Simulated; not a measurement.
**WSe: single-point calculation**

The run: single-point calculation of WSe (Fm-3m, 2 atoms in the cell). Method and program: DFT PBEsol+U, scalar-relativistic, plane waves, PAW, Ueff = 6 eV on W d, spin-polarised.

The structure was built on a prototype by a generator; it need not be a known phase. It belongs to a series of runs on one base structure; here: large parallel starting moments. Figures and captions count atoms from 1; the log counts them from 0 in places.

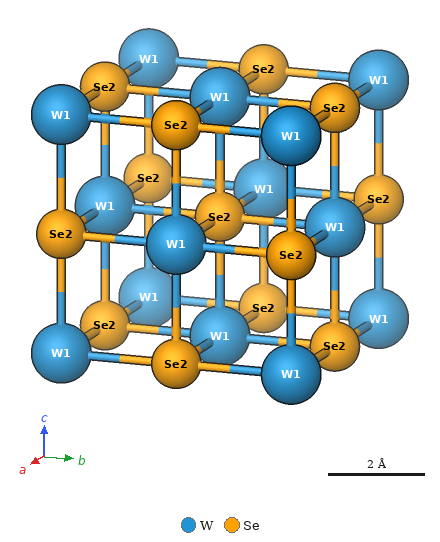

Figure 1. The structure as given in the input (ball-and-stick view of the cell 4 times as large as that of the calculation, set on its symmetry axes, seen slightly off an axis; atoms are numbered from 1 in the order of the input). An atom can appear more than once, as a periodic image. Near neighbours in the periodic cell (some may lie outside the picture): W has 6 Se at 2.58 Å; Se has 6 W at 2.58 Å.

**The input**
```yaml
crystal:
  lattice:
    - [0.0, 2.5823482574, 2.5823482574]
    - [2.5823482574, 0.0, 2.5823482574]
    - [2.5823482574, 2.5823482574, 0.0]
  atoms:
    - { symbol: W, position: [0.0, 0.0, 0.0], spin: 2.5 }
    - { symbol: Se, position: [0.5, 0.5, 0.5] }
basis:
  ecutwfc: 420
kpoints:
  mp_grid: { grid: [14, 14, 14] }
hamiltonian:
  xc: pbesol
  hubbard: { sites: [{ species: W, l: d, u_eff: 6.0 }] }
scf:
  occupations: { method: gaussian, width: 0.05 }
output:
  forces: true
  stress: true
  eigenvalues: true
  populations: true
magnetization:
  spin_polarized: true
```

Run on 1 thread of Intel Xeon @ 2.50GHz (Skylake/Cascade Lake), 192 GiB of memory available, shared host.

Launched with:
```bash
dft run input.yaml --threads 1 --pin off --max-ram 2560MiB --backend cpu --events-out ev --progress --plain --runs-dir out
```

**What the program printed**
```
W: projections on atomic orbitals take those of the free atom [Kr 4d10 4f14] 5s2 5p6 5d4 6s2, of charge +0.00 (hamiltonian.pseudopotentials.projection_atoms); the dataset's partial waves leave at most 6.5e-5 of an orbital's norm unspanned inside its sphere
Se: projections on atomic orbitals take those of the free atom [Ar] 3d10 4s2 4p4, of charge +0.00 (hamiltonian.pseudopotentials.projection_atoms); the dataset's partial waves leave at most 2.3e-6 of an orbital's norm unspanned inside its sphere
Engine: dft, x86_64-unknown-linux-gnu
Pseudopotentials: kind: paw
Pseudopotential: W, paw, valence charge 14, recommended cutoff 420 eV (normal), W.paw
Pseudopotential: Se, paw, valence charge 16, recommended cutoff 420 eV (normal), Se.paw
Functional definition: PBEsol
  exchange = pbesol_x
  correlation = pbesol_c
Crystal: 2 atoms, lattice volume = 34.441 Å³
Basis set: ecut = 420 eV, 645 PW (Γ), exchange–correlation on 50×50×50 points (8 copies of the dense FFT grid, shifted against one another)
Bands: 21, of which v1, the nominal top of the filled ones, is band 15 counted from 1 (14 counted from 0)
Symmetry: 48 space group operations
Space group: Fm-3m (ITA 225), of the structure as read, at distance tolerance 3.3e-5 Å
Magnetic group: BNS 225.116 (UNI 1618), of the structure as read, at distance tolerance 3.3e-5 Å
k-points: 104 of 2744
Non-local potential: W, projectors of the file, l = 0: 3, l = 1: 2, l = 2: 2, l = 3: 1
Non-local potential: Se, projectors of the file, l = 0: 2, l = 1: 2, l = 2: 3, l = 3: 1
PAW form: soft (Blöchl's): semilocal exchange-correlation on the pseudo side does not see the compensation charge
PAW frozen core: W, regenerated for the run's functional, and the local potential with it (the file was generated under x = pbe(κ = 0.804, μ = 0.2195149727645171), c = pbe(β = 0.06672455060314922))
PAW frozen core: Se, regenerated for the run's functional, and the local potential with it (the file was generated under x = pbe(κ = 0.804, μ = 0.2195149727645171), c = pbe(β = 0.06672455060314922))
PAW one-centre angular grid: W, 590 points (default); XC on 64 Gauss nodes
PAW one-centre angular grid: Se, 590 points (default); XC on 64 Gauss nodes
Initial density: superposition of atomic densities (chi_scale 0.1, normalization cell)
Starting moments: Σ|m| = 2.5 μB on 1 of 2 sites
Initial wavefunctions: pseudopotential atomic-orbital guess
Functional: x = pbesol(κ = 0.804, μ = 0.12345679012345678), c = pbesol(β = 0.046)
iter 1 solved again at ethr=2.97e-4 eV; its pass at ethr=3.10e-3 eV (dr2=8.91e-2 eV) is discarded
SCF iter   1: F=—  HF=-15672.076357 eV  |F-HF|=—  |Δ(HF+E_count)|=         —  Δρ=4.49e-2 (↑4.35e-2 ↓4.49e-2)  dr2=8.93e-2  dr2_m=5.74e-1  M=3.318 μB ∫|m|=3.366 μB  β_m=1.00  ethr=2.97e-4  ⟨swp⟩=1.0  Hψ=26889  notcnv=0
preconditioner: auto → Kerker (q_TF=auto, 2.666 Å⁻¹)  [metal: Δε(μ)=0.004 eV  Ē_g=10.953 eV  σ=0.050 eV  W_gap=0.04  n_scr=14 (ndim 8)  ℏωp=21.9 eV  f_vac=0.000  D(μ)=1.13/eV (n_scr^D=14)]
spin=Collinear: Kerker preconditioning applied to the charge; magnetization (m = ρ↑ − ρ↓) channel mixes plain (no charge-response kernel on spin).
SCF iter   2: F=—  HF=-15673.137737 eV  |F-HF|=—  |Δ(HF+E_count)|=    1.06e0  Δρ=1.30e-2 (↑1.30e-2 ↓1.09e-2)  dr2=8.17e-2  dr2_m=1.70e-2  M=3.541 μB ∫|m|=3.645 μB  β_m=1.00  ethr=2.97e-4  ⟨swp⟩=3.0  Hψ=9652  notcnv=0
SCF iter   3: F=—  HF=-15673.411303 eV  |F-HF|=—  |Δ(HF+E_count)|=   2.74e-1  Δρ=7.61e-3 (↑7.61e-3 ↓5.94e-3)  dr2=4.76e-2  dr2_m=1.73e-3  M=3.606 μB ∫|m|=3.724 μB  β_m=1.00  ethr=2.72e-4  ⟨swp⟩=2.0  Hψ=6736  notcnv=0  defer=117
SCF iter   4: F=—  HF=-15673.534100 eV  |F-HF|=—  |Δ(HF+E_count)|=   1.23e-1  Δρ=1.76e-3 (↑1.76e-3 ↓1.56e-3)  dr2=2.68e-3  dr2_m=1.67e-4  M=3.635 μB ∫|m|=3.752 μB  β_m=1.00  ethr=1.59e-4  ⟨swp⟩=2.4  Hψ=6457  notcnv=0  defer=117
SCF iter   5: F=—  HF=-15673.603084 eV  |F-HF|=—  |Δ(HF+E_count)|=   6.90e-2  Δρ=1.44e-3 (↑1.44e-3 ↓1.25e-3)  dr2=2.23e-3  dr2_m=1.31e-4  M=3.660 μB ∫|m|=3.775 μB  β_m=1.00  ethr=8.94e-6  ⟨swp⟩=1.4  Hψ=5008  notcnv=0  defer=114
SCF iter   6: F=—  HF=-15673.638560 eV  |F-HF|=—  |Δ(HF+E_count)|=   3.55e-2  Δρ=5.54e-4 (↑5.54e-4 ↓4.11e-4)  dr2=1.92e-4  dr2_m=1.44e-5  M=3.669 μB ∫|m|=3.783 μB  β_m=1.00  ethr=7.42e-6  ⟨swp⟩=2.6  Hψ=8106  notcnv=0  defer=114
SCF iter   7: F=—  HF=-15673.656598 eV  |F-HF|=—  |Δ(HF+E_count)|=   1.80e-2  Δρ=4.22e-4 (↑4.22e-4 ↓4.01e-4)  dr2=5.34e-5  dr2_m=2.60e-5  M=3.680 μB ∫|m|=3.792 μB  β_m=1.00  ethr=6.41e-7  ⟨swp⟩=2.0  Hψ=7214  notcnv=0  defer=114
SCF iter   8: F=—  HF=-15673.666183 eV  |F-HF|=—  |Δ(HF+E_count)|=   9.58e-3  Δρ=4.36e-4 (↑4.36e-4 ↓2.55e-4)  dr2=5.88e-5  dr2_m=3.06e-5  M=3.693 μB ∫|m|=3.803 μB  β_m=1.00  ethr=1.78e-7  ⟨swp⟩=2.0  Hψ=7544  notcnv=0  defer=113
SCF iter   9: F=—  HF=-15673.671305 eV  |F-HF|=—  |Δ(HF+E_count)|=   5.12e-3  Δρ=3.08e-4 (↑3.08e-4 ↓1.98e-4)  dr2=3.43e-5  dr2_m=1.54e-5  M=3.704 μB ∫|m|=3.813 μB  β_m=1.00  ethr=1.78e-7  ⟨swp⟩=2.1  Hψ=6746  notcnv=0  defer=113
SCF iter  10: F=—  HF=-15673.674089 eV  |F-HF|=—  |Δ(HF+E_count)|=   2.78e-3  Δρ=2.13e-4 (↑2.13e-4 ↓1.59e-4)  dr2=1.02e-5  dr2_m=8.98e-6  M=3.712 μB ∫|m|=3.820 μB  β_m=0.30  ethr=1.14e-7  ⟨swp⟩=2.3  Hψ=6859  notcnv=0  defer=113
Mixer restart at iter 10: flushing history
spin-set hold released at iteration 10 (site moments contracting): the magnetisation degrees of freedom join the quasi-Newton model from the next iteration; the mixer history was flushed
SCF iter  11: F=—  HF=-15673.675632 eV  |F-HF|=—  |Δ(HF+E_count)|=   1.54e-3  Δρ=3.32e-4 (↑3.32e-4 ↓2.28e-4)  dr2=2.88e-5  dr2_m=1.97e-5  M=3.719 μB ∫|m|=3.826 μB  β_m=0.65  ethr=3.39e-8  ⟨swp⟩=2.1  Hψ=5137  notcnv=0  defer=112
SCF iter  12: F=—  HF=-15673.677643 eV  |F-HF|=—  |Δ(HF+E_count)|=   2.01e-3  Δρ=2.55e-4 (↑2.55e-4 ↓1.73e-4)  dr2=3.75e-5  dr2_m=7.52e-6  M=3.734 μB ∫|m|=3.842 μB  β_m=0.82  ethr=3.39e-8  ⟨swp⟩=2.3  Hψ=7494  notcnv=0  defer=112
SCF iter  13: F=—  HF=-15673.677665 eV  |F-HF|=—  |Δ(HF+E_count)|=   2.23e-5  Δρ=6.63e-5 (↑6.63e-5 ↓6.12e-5)  dr2=4.49e-6  dr2_m=4.24e-7  M=3.734 μB ∫|m|=3.844 μB  β_m=0.91  ethr=3.39e-8  ⟨swp⟩=2.1  Hψ=5867  notcnv=0  defer=112
SCF iter  14: F=—  HF=-15673.677667 eV  |F-HF|=—  |Δ(HF+E_count)|=   1.60e-6  Δρ=1.46e-5 (↑1.46e-5 ↓1.36e-5)  dr2=1.71e-7  dr2_m=2.44e-8  M=3.735 μB ∫|m|=3.844 μB  β_m=0.96  ethr=1.50e-8  ⟨swp⟩=2.0  Hψ=5378  notcnv=0  defer=112
SCF iter  15: F=-15673.677667 eV  HF=-15673.677667 eV  |F-HF|=1.92e-9  |Δ(HF+E_count)|=   1.20e-7  Δρ=3.54e-6 (↑3.54e-6 ↓3.05e-6)  dr2=1.31e-8  dr2_m=8.87e-10  M=3.735 μB ∫|m|=3.844 μB  ethr=3.33e-10  ⟨swp⟩=6.1  Hψ=18183  notcnv=0
SCF 1 converged in 15 iterations: F = -15673.677667 eV  dr2 = 1.31e-8
  greatest PAW one-centre occupation: 1.000 electrons in one spin orbital (limit 2), on the Se atom at site 1 (counted from 0), in its partial waves of l = 2
Symmetry: 16 space group operations
k-points: 244 of 2744
Initial density: read from a saved state, or passed on in memory by an earlier SCF of this step, an earlier step, the calling program or the single point that the run made first
Starting moments: Σ|m| = 2.5 μB on 1 of 2 sites; this step starts from the density that it was given
SCF iter   1: F=—  HF=-15673.010443 eV  |F-HF|=—  |Δ(HF+E_count)|=         —  Δρ=2.94e-2 (↑2.94e-2 ↓3.16e-3)  dr2=1.77e-1  dr2_m=7.10e-2  M=3.545 μB ∫|m|=3.567 μB  ethr=3.33e-6  ⟨swp⟩=1.0  Hψ=79439  notcnv=0
preconditioner: auto → Kerker (q_TF=auto, 2.666 Å⁻¹)  [metal: Δε(μ)=0.015 eV  Ē_g=11.914 eV  σ=0.050 eV  W_gap=0.17  n_scr=14 (ndim 8)  ℏωp=21.9 eV  f_vac=0.000  D(μ)=0.48/eV (n_scr^D=0)]
spin=Collinear: Kerker preconditioning applied to the charge; magnetization (m = ρ↑ − ρ↓) channel mixes plain (no charge-response kernel on spin).
SCF iter   2: F=—  HF=-15673.674665 eV  |F-HF|=—  |Δ(HF+E_count)|=         —  Δρ=3.14e-3 (↑3.14e-3 ↓4.45e-4)  dr2=4.27e-3  dr2_m=6.42e-4  M=3.723 μB ∫|m|=3.826 μB  ethr=3.33e-6  ⟨swp⟩=1.0  Hψ=52806  notcnv=0
SCF iter   3: F=—  HF=-15673.677685 eV  |F-HF|=—  |Δ(HF+E_count)|=   3.02e-3  Δρ=2.27e-4 (↑2.27e-4 ↓1.80e-4)  dr2=7.22e-5  dr2_m=1.96e-6  M=3.735 μB ∫|m|=3.846 μB  ethr=3.33e-6  ⟨swp⟩=1.0  Hψ=26904  notcnv=0
SCF iter   4: F=—  HF=-15673.677667 eV  |F-HF|=—  |Δ(HF+E_count)|=   1.83e-5  Δρ=1.28e-5 (↑1.28e-5 ↓5.98e-6)  dr2=1.50e-7  dr2_m=7.92e-9  M=3.735 μB ∫|m|=3.844 μB  ethr=2.41e-7  ⟨swp⟩=1.0  Hψ=22754  notcnv=0
SCF iter   5: F=-15673.677667 eV  HF=-15673.677667 eV  |F-HF|=5.69e-10  |Δ(HF+E_count)|=   1.09e-9  Δρ=1.13e-6 (↑1.13e-6 ↓2.98e-7)  dr2=6.85e-10  dr2_m=6.90e-11  M=3.735 μB ∫|m|=3.844 μB  ethr=3.33e-10  ⟨swp⟩=1.0  Hψ=23693  notcnv=0
SCF iter   6: F=-15673.677667 eV  HF=-15673.677667 eV  |F-HF|=5.35e-10  |Δ(HF+E_count)|=  4.55e-11  Δρ=1.12e-6 (↑1.12e-6 ↓2.92e-7)  dr2=6.54e-10  dr2_m=6.95e-11  M=3.735 μB ∫|m|=3.844 μB  ethr=2.28e-12  ⟨swp⟩=1.0  Hψ=32555  notcnv=0
SCF 2 converged in 6 iterations: F = -15673.677667 eV  dr2 = 6.54e-10
SCF iter   1: F=—  HF=-15673.037623 eV  |F-HF|=—  |Δ(HF+E_count)|=         —  Δρ=2.97e-2 (↑2.97e-2 ↓3.40e-3)  dr2=1.79e-1  dr2_m=7.27e-2  M=3.531 μB ∫|m|=3.558 μB  ethr=3.33e-6  ⟨swp⟩=1.0  Hψ=79445  notcnv=0
preconditioner: auto → Kerker (q_TF=auto, 2.666 Å⁻¹)  [metal: Δε(μ)=0.013 eV  Ē_g=11.922 eV  σ=0.050 eV  W_gap=0.15  n_scr=14 (ndim 8)  ℏωp=21.9 eV  f_vac=0.000  D(μ)=0.53/eV (n_scr^D=0)]
spin=Collinear: Kerker preconditioning applied to the charge; magnetization (m = ρ↑ − ρ↓) channel mixes plain (no charge-response kernel on spin).
SCF iter   2: F=—  HF=-15673.614473 eV  |F-HF|=—  |Δ(HF+E_count)|=         —  Δρ=7.22e-3 (↑7.22e-3 ↓1.83e-3)  dr2=1.61e-2  dr2_m=4.29e-3  M=3.578 μB ∫|m|=3.659 μB  ethr=3.33e-6  ⟨swp⟩=1.0  Hψ=56531  notcnv=0
SCF iter   3: F=—  HF=-15673.648910 eV  |F-HF|=—  |Δ(HF+E_count)|=   3.44e-2  Δρ=3.62e-3 (↑3.62e-3 ↓1.99e-3)  dr2=2.38e-3  dr2_m=1.86e-3  M=3.600 μB ∫|m|=3.694 μB  ethr=3.33e-6  ⟨swp⟩=1.1  Hψ=28509  notcnv=0
SCF iter   4: F=—  HF=-15673.677681 eV  |F-HF|=—  |Δ(HF+E_count)|=   2.88e-2  Δρ=2.57e-4 (↑2.57e-4 ↓1.12e-4)  dr2=5.29e-5  dr2_m=2.96e-6  M=3.734 μB ∫|m|=3.844 μB  ethr=3.33e-6  ⟨swp⟩=1.0  Hψ=26113  notcnv=0
SCF iter   5: F=-15673.677667 eV  HF=-15673.677667 eV  |F-HF|=7.53e-9  |Δ(HF+E_count)|=   1.40e-5  Δρ=4.43e-6 (↑4.43e-6 ↓3.56e-6)  dr2=6.92e-9  dr2_m=3.17e-9  M=3.735 μB ∫|m|=3.844 μB  ethr=3.33e-10  ⟨swp⟩=2.2  Hψ=30434  notcnv=0
SCF iter   6: F=-15673.677667 eV  HF=-15673.677667 eV  |F-HF|=7.78e-9  |Δ(HF+E_count)|=  1.22e-10  Δρ=4.47e-6 (↑4.47e-6 ↓3.57e-6)  dr2=7.08e-9  dr2_m=3.19e-9  M=3.735 μB ∫|m|=3.844 μB  ethr=2.31e-11  ⟨swp⟩=1.0  Hψ=36864  notcnv=0
SCF 3 converged in 6 iterations: F = -15673.677667 eV  dr2 = 7.08e-9
an SCF from another whole filling of 1 corrected shell (1 electron), with 32 of the crystal's symmetry operations given up (244 k-points in place of 104), reached no lower state that the run goes on to. This is no proof of a minimum. Whole fillings of corrected shells: 2 of 2 tried, 0 with no close
SCF converged after 15 iterations
Magnetization: 3.7345 μB (16.8673 up, 13.1327 down)
Absolute magnetization: 3.8340 μB (∫|ρ↑−ρ↓|, with the PAW one-centre terms)
Spin contamination: 0.0670 ħ² per cell (⟨S²⟩ above its minimum at these occupations)
Per-site moments (μB) at R_I (Å): [(2.54614498258456, 1.0652186561775), (0.006591576092217292, 1.0652186561775)]
Free energy (F): -15673.677667 eV
Harris-Foulkes:  -15673.677667 eV  (|F-HF|=1.92e-9)
Internal energy: -15673.677018 eV  (E = F + TS)
E sigma→0 (E₀):  -15673.677343 eV
Entropy (-TS):   -0.000649 eV (-0.325 meV/atom)
Fermi energy:    18.650531 eV
--- Per-component energies (eV) ---
  E_band       = -399.314461
  E_kinetic    = 583.148660
  E_local      = -2722.427737  (includes V_loc(G=0)·N_el)
  E_nonlocal   = -583.706751
  E_hartree    = 1292.944602
  E_xc         = -372.010553
  E_vxc        = -341.432195  (∫ρ·V_xc dr)
  E_hubbard    = 3.287005  (on-site DFT+U / exact-exchange correction)
  E_vhub       = -8.338315  (the Hubbard potential's part of the band-sum identity)
  E_paw        = -10306.607069  (= ΣΔE_a)
  E_vpaw       = 87.556334  (= ΣTr[D̂ρ^β])
  E_aug_tail   = -0.000676  (compensation charges beyond the density's cutoff)
  E_ewald      = -3569.534742
  E_core_change = 1.230243  (= ΣΔE_core)
  E_smearing   = -0.000649  (= −TS)
  E_closure    = -0.000000  (closes the sum)
  Σ components = -15673.677667   (vs F -15673.677667, Δ=0.00e0)
--- Forces (eV/Å), atoms counted from 1 ---
  atom   1  W     -0.00000000     0.00000000    -0.00000000
  atom   2  Se    -0.00000000     0.00000000    -0.00000000
  max |Σ_I F_I| component: 6.25e-30 eV/Å
--- Stress (GPa, compression-positive) ---
       35.420736       0.000000      -0.000000
        0.000000      35.420736       0.000000
       -0.000000      -0.000000      35.420736
  P = ⅓ Tr σ = 35.4207 GPa (354.207 kbar)
--- Band table (eV; the first three rows and the last of 208) ---
  k-point 0 ↑: bands = ["-56.2188", "-30.8256", "-30.8256", "-30.8074", "-30.8074", "-30.8074", "-20.7972", "-20.7972", "-20.7972", "1.2877", "12.3500", "12.3500", "12.3500", "14.8824", "14.8824", "15.5869", "15.5869", "15.5869", "19.4360", "25.0496", "31.0783"]
  k-point 1 ↑: bands = ["-56.2187", "-30.8257", "-30.8257", "-30.8074", "-30.8073", "-30.8073", "-20.8034", "-20.7976", "-20.7976", "1.3655", "12.1567", "12.3706", "12.3706", "14.2665", "14.2665", "15.3175", "16.3809", "16.3809", "19.9593", "25.2228", "29.8934"]
  k-point 2 ↑: bands = ["-56.2184", "-30.8258", "-30.8258", "-30.8072", "-30.8070", "-30.8070", "-20.8204", "-20.7987", "-20.7987", "1.5921", "11.5720", "12.3341", "12.3341", "13.7101", "13.7101", "14.9280", "17.5571", "17.5571", "21.0922", "25.5601", "28.5130"]
  k-point 103 ↓: bands = ["-54.8679", "-30.8230", "-30.8219", "-30.8148", "-30.8147", "-30.8141", "-19.0508", "-19.0376", "-19.0134", "3.7075", "12.2756", "12.5171", "12.7633", "20.2037", "20.2271", "21.5013", "22.2699", "23.3063", "25.9554", "27.6050", "27.9647"]
Occupation matrices written to [file]
--- Löwdin populations: 2 sites ---
  site symbol       q [e]    m [muB]
     0      W     13.6072     3.7711
     1     Se     16.2656    -0.1108
  spilling = 0.004237 (of n_electrons = 30.000000)
```

**File populations.tsv**
```
# site	symbol	l	j	q_up	q_dn
# orbitals = lowdin
# n_electrons = 30.000000
# spilling = 0.004237
# projection_atom_W: [Kr 4d10 4f14] 5s2 5p6 5d4 6s2
# projection_atom_Se: [Ar] 3d10 4s2 4p4
0	W	0_5S	-	0.991663	0.991157
0	W	0_6S	-	0.427707	0.230957
0	W	1_5P	-	2.996034	2.996981
0	W	2_5D	-	4.273765	0.698966
1	Se	0_4S	-	0.866365	0.844601
1	Se	1_4P	-	2.211149	2.343844
1	Se	2_3D	-	4.999908	4.999779
```

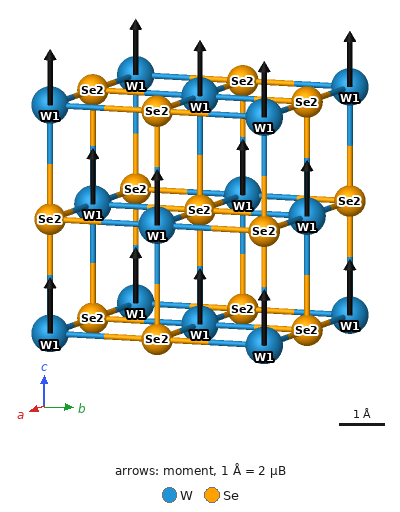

Figure 2. Magnetic moments of the sites as black arrows (ball-and-stick view of the cell 4 times as large as that of the calculation, set on its symmetry axes, seen slightly off an axis; atoms are numbered from 1 in the order of the input); small moments hardly show. The run is collinear, so the axis drawn is arbitrary. Site moments: W1 (2.55 μB). They are counted near the atoms and needn't add up to the moment of the cell.

**Results in brief**

- outcome: converged
- space group (tolerance 0.01 Å): Fm-3m (225)
- electrons treated: 30
- free energy: −15673.6777 eV
- Fermi energy: 18.651 eV
- gap on the k-point mesh: none (metallic)
- net moment of the cell: 3.73 μB
- integrated absolute moment: 3.83 μB
- pressure: 35.42 GPa
- largest force (length of the vector): under 0.001 eV/Å
- wall time: 3.8 min
- peak memory: 1.2 GiB

The electronic state found may not be the lowest one. Spin–orbit coupling is left out, which matters for W. The cell is under a pressure of 35 GPa at this level, so it is not at its equilibrium volume.
